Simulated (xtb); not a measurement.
## C3H10ClGeN: frequency calculation (part 1 of 2)

C3H10ClGeN, computed with GFN2-xTB (xtb 6.7.1 later snapshot).

The geometry was optimised with GFN2-xTB.

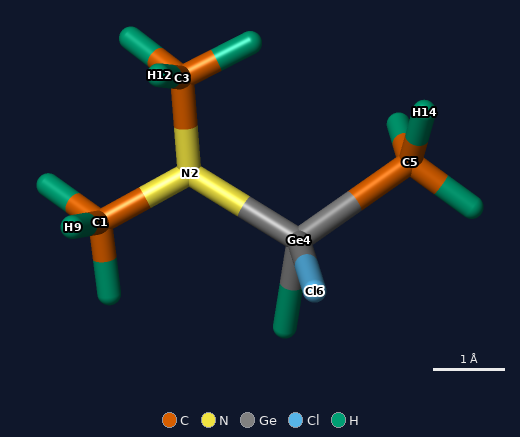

Fig. 1: The structure (stick view, seen on its broad side; atoms are numbered from 1 in the order of the input). Sticks mark near contacts.

Input (mol.xyz):
```
16

C     -0.42515    -1.17529    -1.68969
N      0.01618    -0.61519    -0.43056
C      1.45405    -0.68279    -0.28600
Ge    -0.91683     0.78962     0.29066
C     -0.31673     1.15086     2.14059
Cl    -0.70798     2.59301    -0.84683
H     -1.51132    -1.10829    -1.75084
H     -0.13444    -2.22805    -1.74246
H      0.00695    -0.65473    -2.55370
H      1.74229    -0.26723     0.67847
H      1.77637    -1.72713    -0.32613
H      1.98083    -0.13277    -1.07624
H     -2.36639     0.35951     0.15531
H      0.64221     1.66237     2.14091
H     -1.03871     1.78886     2.64259
H     -0.22433     0.22444     2.69812
```

File xcontrol:
```
$chrg 0
$spin 0
$end
```

Hardware: 1 thread of Arm Neoverse V2, 24 GiB of memory available, shared host.

Command:
```bash
xtb mol.xyz --input xcontrol --raman --hess --ptb --parallel 1 > mol.out
```

Output:
```
* xtb version 6.7.1
   ID    Z sym.   atoms
    1    6 C      1, 3, 5
    2    7 N      2
    3   32 Ge     4
    4   17 Cl     6
    5    1 H      7-16

           -------------------------------------------------
          |                Calculation Setup                |
           -------------------------------------------------

          program call               : xtb mol.xyz --input xcontrol --raman --hess --ptb --parallel 1
          coordinate file            : mol.xyz
          omp threads                :                     1

           -------------------------------------------------
          |                 G F N 2 - x T B                 |
           -------------------------------------------------

      * Hamiltonian:
        H0-scaling (s, p, d)           1.850000    2.230000    2.230000
        zeta-weighting                 0.500000
      * Dispersion:
        s8                             2.700000
        a1                             0.520000
        a2                             5.000000
        s9                             5.000000
      * Repulsion:
        kExp                           1.500000    1.000000
        rExp                           1.000000
      * Coulomb:
        alpha                          2.000000
        third order                    shell-resolved
        anisotropic                    true
        a3                             3.000000
        a5                             4.000000
        cn-shift                       1.200000
        cn-exp                         4.000000
        max-rad                        5.000000

          ...................................................
          :                      SETUP                      :
          :.................................................:
          :  # basis functions                  46          :
          :  # atomic orbitals                  44          :
          :  # shells                           24          :
          :  # electrons                        38          :
          :  max. iterations                   250          :
          :  Hamiltonian                  GFN2-xTB          :
          :  restarted?                      false          :
          :  GBSA solvation                  false          :
          :  PC potential                    false          :
          :  electronic temp.          300.0000000     K    :
          :  accuracy                    1.0000000          :
          :  -> integral cutoff          0.2500000E+02      :
          :  -> integral neglect         0.1000000E-07      :
          :  -> SCF convergence          0.1000000E-05 Eh   :
          :  -> wf. convergence          0.1000000E-03 e    :
          :  Broyden damping             0.4000000          :
          :  net charge                          0          :
          :  unpaired electrons                  0          :
          ...................................................

 iter      E             dE          RMSdq      gap      omega  full diag
   1    -20.8613068 -0.208613E+02  0.460E+00    4.69       0.0  T
   2    -20.7250710  0.136236E+00  0.734E+00    7.21       1.0  T
   3    -21.1212079 -0.396137E+00  0.380E+00    6.28       1.0  T
   4    -21.1430002 -0.217923E-01  0.158E+00    5.81       1.0  T
   5    -21.1596418 -0.166417E-01  0.258E-01    5.65       1.0  T
   6    -21.1593225  0.319329E-03  0.262E-01    5.64       1.0  T
   7    -21.1597032 -0.380684E-03  0.513E-02    5.69       1.0  T
   8    -21.1597119 -0.874975E-05  0.320E-02    5.68       1.0  T
   9    -21.1597151 -0.317596E-05  0.232E-02    5.67       1.1  T
  10    -21.1597176 -0.251984E-05  0.758E-03    5.66       3.3  T
  11    -21.1597180 -0.344994E-06  0.392E-03    5.66       6.4  T
  12    -21.1597180 -0.572670E-07  0.155E-03    5.66      16.1  T
  13    -21.1597180 -0.323106E-08  0.894E-04    5.66      28.0  T
  14    -21.1597180 -0.272897E-08  0.537E-04    5.66      46.5  T

   *** convergence criteria satisfied after 14 iterations ***

         #    Occupation            Energy/Eh            Energy/eV
      -------------------------------------------------------------
         1        2.0000           -1.0391075             -28.2756
       ...           ...                  ...                  ...
        13        2.0000           -0.4579264             -12.4608
        14        2.0000           -0.4489720             -12.2172
        15        2.0000           -0.4465672             -12.1517
        16        2.0000           -0.4393366             -11.9550
        17        2.0000           -0.4195068             -11.4154
        18        2.0000           -0.4151490             -11.2968
        19        2.0000           -0.3554032              -9.6710 (HOMO)
        20                         -0.1473329              -4.0091 (LUMO)
        21                         -0.0924649              -2.5161
        22                         -0.0846803              -2.3043
        23                         -0.0384755              -1.0470
        24                          0.0355335               0.9669
       ...                                ...                  ...
        44                          1.2185113              33.1574
      -------------------------------------------------------------
                  HL-Gap            0.2080703 Eh            5.6619 eV
             Fermi-level           -0.2513680 Eh           -6.8401 eV

 SCC (total)                   0 d,  0 h,  0 min,  0.009 sec
 SCC setup                      ...        0 min,  0.000 sec (  0.806%)
 Dispersion                     ...        0 min,  0.000 sec (  0.675%)
 classical contributions        ...        0 min,  0.000 sec (  0.117%)
 integral evaluation            ...        0 min,  0.001 sec ( 12.025%)
 iterations                     ...        0 min,  0.006 sec ( 60.469%)
 molecular gradient             ...        0 min,  0.002 sec ( 25.072%)
 printout                       ...        0 min,  0.000 sec (  0.720%)

         :::::::::::::::::::::::::::::::::::::::::::::::::::::
         ::                     SUMMARY                     ::
         :::::::::::::::::::::::::::::::::::::::::::::::::::::
         :: total energy             -20.965202487852 Eh    ::
         :: gradient norm              0.000076133844 Eh/a0 ::
         :: HOMO-LUMO gap              5.661882247484 eV    ::
         ::.................................................::
         :: SCC energy               -21.159663508511 Eh    ::
         :: -> isotropic ES            0.007068182581 Eh    ::
         :: -> anisotropic ES          0.004290620307 Eh    ::
         :: -> anisotropic XC          0.010942198883 Eh    ::
         :: -> dispersion             -0.011413933134 Eh    ::
         :: repulsion energy           0.194461020659 Eh    ::
         :: add. restraining           0.000000000000 Eh    ::
         :: total charge              -0.000000000000 e     ::
         :::::::::::::::::::::::::::::::::::::::::::::::::::::

           -------------------------------------------------
          |                Numerical Hessian                |
           -------------------------------------------------
step length          :   0.00500
SCC accuracy         :   0.30000
Hessian scale factor :   1.00000
frozen atoms in %    :   0.00000    0
RMS gradient         :   0.00008
estimated CPU  time      0.01 min
Hessian matrix computed using GFN2-xTB.

           -------------------------------------------------
          |                      P T B                      |
           -------------------------------------------------

                              @@@ @

Calculating vibrational intensities using PTB ...
estimated CPU  time      0.11 min
... done.

writing file <hessian>, containing the non-mass-weighted Hessian matrix in atomic units (Eₕ/Bohr²).

 projected vibrational frequencies (cm⁻¹)
eigval :       -0.00    -0.00    -0.00     0.00     0.00     0.00
eigval :       48.72    83.13   108.88   141.70   145.21   194.61
eigval :      220.13   278.16   289.16   320.89   341.24   514.61
eigval :      570.05   609.72   667.47   776.25   795.71   973.72
eigval :     1052.31  1089.26  1129.90  1192.20  1239.47  1310.72
eigval :     1413.57  1421.77  1445.99  1453.50  1473.21  1481.10
eigval :     1498.21  1506.20  1860.60  2881.15  2882.72  2945.52
eigval :     2948.99  2991.68  3004.28  3017.03  3024.89  3036.99
           -------------------------------------------------
          |                Property Printout                |
           -------------------------------------------------

    * Orbital Energies and Occupations

         #    Occupation            Energy/Eh            Energy/eV
      -------------------------------------------------------------
         1        2.0000           -1.0391066             -28.2755
       ...           ...                  ...                  ...
         7        2.0000           -0.5139146             -13.9843
         8        2.0000           -0.5119150             -13.9299
         9        2.0000           -0.5107633             -13.8986
        10        2.0000           -0.4902848             -13.3413
        11        2.0000           -0.4873813             -13.2623
        12        2.0000           -0.4733701             -12.8811
        13        2.0000           -0.4579254             -12.4608
        14        2.0000           -0.4489721             -12.2172
        15        2.0000           -0.4465688             -12.1518
        16        2.0000           -0.4393364             -11.9550
        17        2.0000           -0.4195066             -11.4154
        18        2.0000           -0.4151493             -11.2968
        19        2.0000           -0.3554010              -9.6710 (HOMO)
        20                         -0.1473347              -4.0092 (LUMO)
        21                         -0.0924659              -2.5161
        22                         -0.0846817              -2.3043
        23                         -0.0384777              -1.0470
        24                          0.0355344               0.9669
        25                          0.0360189               0.9801
        26                          0.0380727               1.0360
        27                          0.0453674               1.2345
        28                          0.0700132               1.9052
        29                          0.0832460               2.2652
        30                          0.0996597               2.7119
       ...                                ...                  ...
        44                          1.2185086              33.1573
      -------------------------------------------------------------
                  HL-Gap            0.2080663 Eh            5.6618 eV
             Fermi-level           -0.2513678 Eh           -6.8401 eV
```

The xtb run behind this (16 atoms in its input) needed 7.5 s of wall time on one thread of Arm Neoverse V2. The machine was shared with other jobs, which can slow a run.
